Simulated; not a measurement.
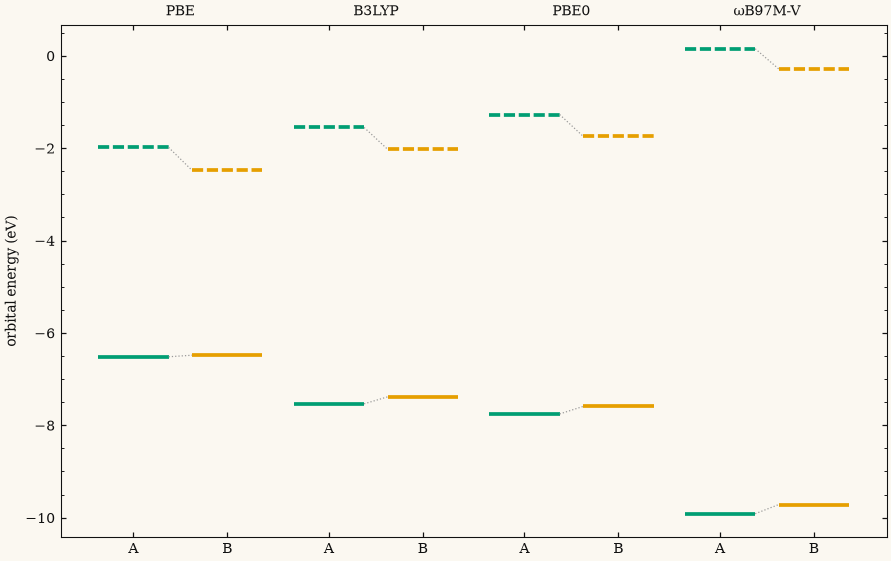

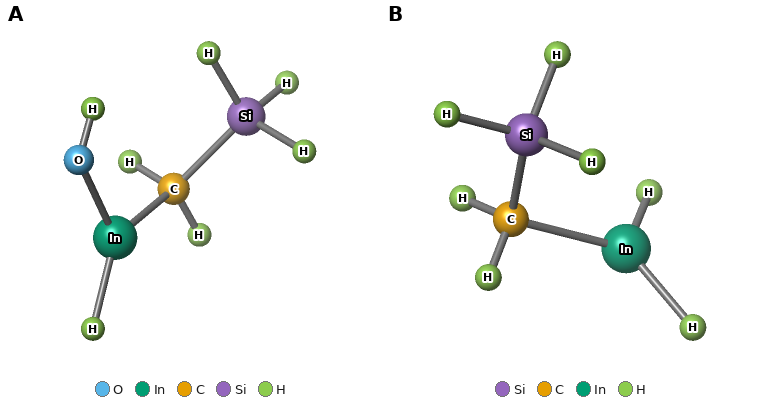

One change: A, CH₇InOSi (SMILES [OH][InH][CH2][SiH3]), becomes B, CH₇InSi (SMILES [SiH3][CH2][InH2]). OH on In is replaced by H. HOMO (solid) and LUMO (dashed) computed in def2-TZVPP at PBE0-D4/def2-TZVP geometries, both minima by their frequencies, gas phase. Empty levels above zero depend strongly on the basis.

### What does the change do to HOMO and LUMO?

PBE: the HOMO rises by 0.03 eV, the LUMO falls by 0.50 eV, and the separation goes from 4.53 to 4.00 eV. B3LYP: the HOMO rises by 0.15 eV, the LUMO falls by 0.47 eV, and the separation goes from 5.98 to 5.36 eV. PBE0: the HOMO rises by 0.16 eV, the LUMO falls by 0.47 eV, and the separation goes from 6.48 to 5.85 eV. ωB97M-V: the HOMO rises by 0.20 eV, the LUMO falls by 0.44 eV, and the separation goes from 10.07 to 9.43 eV.

### Do the functionals agree on the effect?

They agree on the direction for both levels; the HOMO shift lies between 0.03 and 0.20 eV and the LUMO shift between −0.50 and −0.44 eV, while the separations themselves differ by up to 5.5 eV between functionals.

Note: core potentials past krypton; spin-orbit coupling is left out, and with In it can shift these values; one conformer of each flexible molecule.
